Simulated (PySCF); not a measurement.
## CH$_{6}$Ge: geometry relaxation

System: CH$_{6}$Ge.
Method: RKS PBE0-D4/def2-TZVP, density fitting (PySCF 2.14.0).

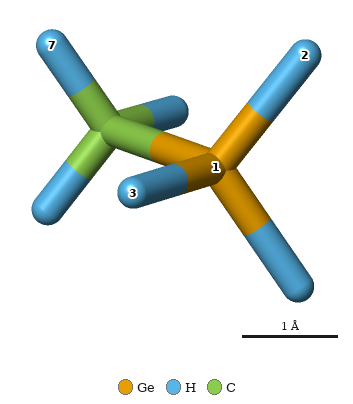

Fig. 1: The structure as given in the input (stick view, seen at a tilt; atoms are numbered from 1 in the order of the input). Sticks mark near contacts. Bond lengths as drawn: C–Ge 1.95 Å, C–H 1.09 Å and Ge–H 1.54 Å.

Input:
```python
import json, numpy as np
from pyscf import gto, scf, dft, mp, cc
EV, BOHR = 27.211386245988, 0.529177210903
mol = gto.M(atom="""
Ge -1.359374 -0.485782 0.256583
H -0.827789 -1.546987 -0.725441
H -2.663098 -1.034496 0.875339
H -1.721505 0.779812 -0.543490
C -0.052346 -0.091575 1.646228
H -0.443534 0.659025 2.334218
H 0.187285 -0.993017 2.211758
H 0.848919 0.287803 1.164974
""", basis="def2-tzvp", charge=0, spin=0, max_memory=8670, verbose=0)
def mean_field(mol, dm=None):
    mf = dft.RKS(mol, xc="pbe0").density_fit()
    mf.conv_tol = 1e-9; mf.grids.level = 4
    mf.kernel(dm0=dm)
    if not mf.converged: mf = mf.newton().run(mf.mo_coeff, mf.mo_occ)
    assert mf.converged
    return mf
def d4(mol):
    from pyscf.dispersion.dftd4 import DFTD4Dispersion
    real = gto.M(atom=[(mol.atom_pure_symbol(i), mol.atom_coord(i)) for i in range(8)], unit='B', charge=mol.charge, spin=None, basis='def2-svp', verbose=0)
    r = DFTD4Dispersion(real, xc="pbe0", atm=True).get_dispersion(grad=True); return r["energy"], r["gradient"]
def energy_and_gradient(mol, dm=None):
    mf = mean_field(mol, dm); e, g = d4(mol)
    return mf, (mf.e_tot + e) * EV, (mf.nuc_grad_method().kernel()[:8] + g) * EV / BOHR
out = {}
# rational-function steps on a BFGS-updated Hessian; the first Hessian (eV/A^2) comes from GFN2-xTB
H = np.load("h0.npy"); x = mol.atom_coords(unit="A").ravel(); dm = old = None; trust = 0.2; steps = []
for it in range(90):
    mol.set_geom_(x.reshape(-1, 3), unit="A"); mf, e, g = energy_and_gradient(mol, dm); g = g.ravel(); dm = mf.make_rdm1()
    print(f"relax step {it + 1}: E = {e:.6f} eV, largest force component {abs(g).max():.4f} eV/A", flush=True); steps.append([e, x.reshape(-1, 3).tolist(), (-g).reshape(-1, 3).tolist()])
    if abs(g).max() < 0.008: out['converged'] = True; break
    if old is not None:
        s, z = x - old[0], g - old[1]
        if s @ z > 1e-8: H = H + np.outer(z, z) / (s @ z) - np.outer(H @ s, H @ s) / (s @ H @ s)
        trust = max(0.03, trust / 2) if e > old[2] + 1e-4 else min(0.35, trust * 1.3)
    w, V = np.linalg.eigh(H); w = np.maximum(abs(w), 0.08); f = V.T @ g; M = np.diag(np.append(w, 0.0)); M[-1, :-1] = M[:-1, -1] = f
    dx = V @ (-f / (w - np.linalg.eigvalsh(M)[0])); big = np.linalg.norm(dx.reshape(-1, 3), axis=1).max(); dx *= min(1, trust / big)
    old = (x, g, e); x = x + dx
out.update(energy=e, forces=steps[-1][2], positions=steps[-1][1], steps=steps)
out['s2'] = mf.spin_square()[0]; out['nelec'] = mol.nelec
print(f"Total energy {out['energy']:.6f} eV, <S^2> {out['s2']:.4f}")
json.dump(out, open("out.json", "w"), default=float)
```

Run on 4 threads of Intel Xeon @ 2.50GHz, 180 GiB of memory available, shared host.

Launch command:
```bash
OMP_NUM_THREADS=4 python run.py
```

The program's output:
```
relax step 1: E = -57644.882788 eV, largest force component 0.2812 eV/A
relax step 2: E = -57644.887635 eV, largest force component 0.0423 eV/A
relax step 3: E = -57644.887756 eV, largest force component 0.0174 eV/A
relax step 4: E = -57644.887773 eV, largest force component 0.0029 eV/A
```

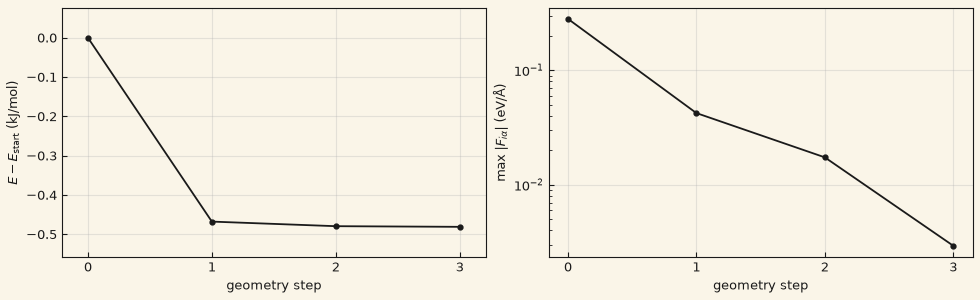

Fig. 2: Progress of the relaxation, step by step (the first geometry is step 0 here and step 1 in the log).

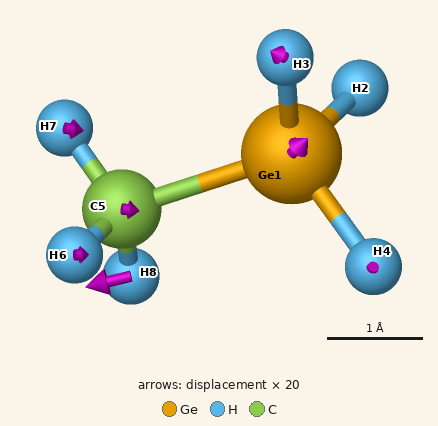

Fig. 3: The starting structure with the displacements as pink arrows, magnified 20 times (ball-and-stick view, seen at a tilt). The two geometries are laid on each other by the best rigid fit. The largest move after the best rigid fit is that of H8, 0.025 Å. By element the largest moves are H 0.025 Å, Ge 0.015 Å, C 0.010 Å. Distances before and after: Ge1–C5 1.948 → 1.953 Å. Among the angles that change: Ge1–C5–H8 108.1° → 110.3°. The energy falls by 0.48 kJ/mol in 3 geometry steps. Largest force component: 0.28 eV/Å at the start, 0.0029 eV/Å at the end. (Atoms are counted from 1 in the order of the input.)

```
Total energy -57644.887773 eV, <S^2> 0.0000
```

Trajectory as extended XYZ (Å, eV, eV/Å), 4 frames, from step=1 to step=4:
```
8
Properties=species:S:1:pos:R:3:forces:R:3 step=1 energy=-57644.88279
Ge   -1.3594   -0.4858    0.2566   -0.2812  -0.1066  -0.0281
H    -0.8278   -1.5470   -0.7254    0.0458   0.0285   0.0203
H    -2.6631   -1.0345    0.8753    0.0498   0.0190  -0.0054
H    -1.7215    0.7798   -0.5435    0.0546   0.0074   0.0173
C    -0.0523   -0.0916    1.6462   -0.0291  -0.0080  -0.0624
H    -0.4435    0.6590    2.3342    0.0412   0.0145  -0.0364
H     0.1873   -0.9930    2.2118    0.0344   0.0206  -0.0384
H     0.8489    0.2878    1.1650    0.0845   0.0247   0.1332
8
Properties=species:S:1:pos:R:3:forces:R:3 step=2 energy=-57644.88763
Ge   -1.3748   -0.4913    0.2552    0.0423   0.0194  -0.0327
H    -0.8221   -1.5446   -0.7212   -0.0040  -0.0086  -0.0075
H    -2.6666   -1.0362    0.8840   -0.0360  -0.0153   0.0208
H    -1.7152    0.7809   -0.5409   -0.0090   0.0042  -0.0066
C    -0.0545   -0.0912    1.6359    0.0050   0.0011   0.0139
H    -0.4446    0.6592    2.3244    0.0067  -0.0039   0.0045
H     0.1860   -0.9928    2.2003    0.0031   0.0067   0.0049
H     0.8610    0.2923    1.1837   -0.0082  -0.0033   0.0028
8
Properties=species:S:1:pos:R:3:forces:R:3 step=3 energy=-57644.88776
Ge   -1.3735   -0.4906    0.2538   -0.0116  -0.0049   0.0042
H    -0.8243   -1.5465   -0.7231   -0.0036   0.0036   0.0032
H    -2.6672   -1.0364    0.8877    0.0174   0.0075  -0.0095
H    -1.7180    0.7808   -0.5435   -0.0001  -0.0054   0.0023
C    -0.0535   -0.0904    1.6363    0.0007   0.0006  -0.0031
H    -0.4435    0.6593    2.3255   -0.0005  -0.0005   0.0019
H     0.1876   -0.9917    2.2008   -0.0004  -0.0002   0.0017
H     0.8621    0.2936    1.1851   -0.0018  -0.0005  -0.0006
8
Properties=species:S:1:pos:R:3:forces:R:3 step=4 energy=-57644.88777
Ge   -1.3731   -0.4904    0.2539   -0.0006  -0.0005   0.0029
H    -0.8248   -1.5463   -0.7227    0.0012  -0.0011  -0.0010
H    -2.6659   -1.0356    0.8871   -0.0009  -0.0003   0.0004
H    -1.7182    0.7802   -0.5436    0.0002   0.0017  -0.0009
C    -0.0535   -0.0901    1.6366   -0.0002   0.0001  -0.0015
H    -0.4438    0.6592    2.3261   -0.0003   0.0000  -0.0001
H     0.1878   -0.9914    2.2011   -0.0001  -0.0002  -0.0002
H     0.8618    0.2943    1.1853    0.0007   0.0004   0.0005
```

Results in brief:

```csv
quantity,value
outcome,converged
total energy,−57644.8878 eV
largest force (length of the vector) at the end,0.003 eV/Å
wall time,44 s (CPU time 2.4 min)
peak memory,1.1 GiB
```
